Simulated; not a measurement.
# Single-point calculation, with input and output: InAs

InAs (F-43m, 2 atoms in the cell), set up with DFT, PBE, plane waves, PAW.

The structure was built on a prototype by a generator. The geometry comes from this level: r2SCAN.

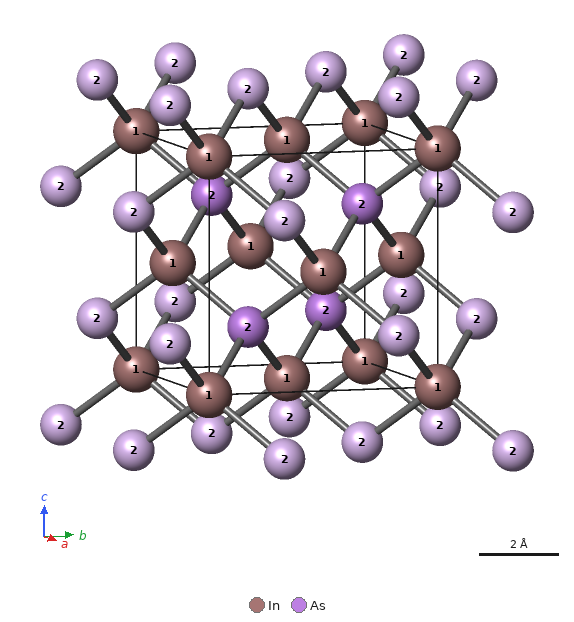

**Figure 1.** The structure as given in the input (ball-and-stick view of the cell 4 times as large as that of the calculation, set on its symmetry axes, seen slightly off an axis; neighbours outside the cell are drawn fainter; atoms are numbered from 1 in the order of the input). An atom can appear more than once, as a periodic image. Near neighbours in the periodic cell (some may lie outside the picture): In has 4 As at 2.65 Å; As has 4 In at 2.65 Å.

## Input file
```yaml
crystal:
  lattice:
    - [0.0, 3.0545904655, 3.0545904655]
    - [3.0545904655, 0.0, 3.0545904655]
    - [3.0545904655, 3.0545904655, 0.0]
  atoms:
    - { symbol: In, position: [0.0, 0.0, 0.0] }
    - { symbol: As, position: [0.25, 0.25, 0.25] }
kpoints:
  mp_grid: { grid: [0, 4, 4] }
hamiltonian:
  xc: pbe
scf:
  occupations: { method: fermi_dirac, width: 0.02 }
  n_extra_bands: 4
output:
  forces: true
  stress: true
  eigenvalues: true
```

Run on 4 threads of Arm Neoverse N1, 112 GiB of memory available, shared host.

Command:
```bash
dft run input.yaml --threads 4 --pin off --max-ram 3686MiB --backend cpu --events-out ev --progress --plain --runs-dir out
```

## Output
```
Error: invalid value for `kpoints.mp_grid.grid`: each dimension must be in 1..=255
```

## Outcome

| quantity | value |
| --- | --- |
| outcome | refused by the program |
| space group (tolerance 0.01 Å) | F-43m (216) |

## What went wrong

Some settings of this run were drawn to be unusual or wrong. The program refused the input: “invalid value for `kpoints.mp_grid.grid`: each dimension must be in 1..=255”

The run behind this (2 atoms in its input) lasted 0.07 s of wall time on 4 threads of Arm Neoverse N1. The machine was shared with other jobs. The program was a development build.
